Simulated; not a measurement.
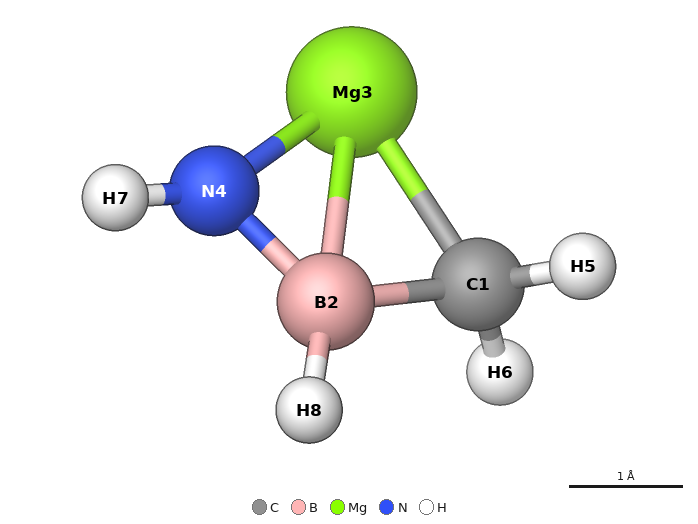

The geometry was computed by an optimisation with PBE-D4/def2-SVP. No frequency run is at hand to confirm it as a minimum.

Estimate the angles C1–B2–Mg3, C1–B2–N4, C1–B2–H8, C1–Mg3–B2, B2–C1–H5, B2–Mg3–N4, B2–N4–Mg3, B2–N4–H7, Mg3–C1–H5, Mg3–B2–N4, Mg3–N4–H7, H5–C1–H6.

```tsv
angle	degrees
C1–B2–Mg3	61.6
C1–B2–N4	118.3
C1–B2–H8	119.9
C1–Mg3–B2	41.4
B2–C1–H5	116.5
B2–Mg3–N4	36.6
B2–N4–Mg3	86.7
B2–N4–H7	120.7
Mg3–C1–H5	118.0
Mg3–B2–N4	56.7
Mg3–N4–H7	152.6
H5–C1–H6	108.4
```

Time and hardware: the run behind this (8 atoms in its input) took 36 s on 2 threads of AMD EPYC 7B13. The host was shared with other jobs. The program was a development build.
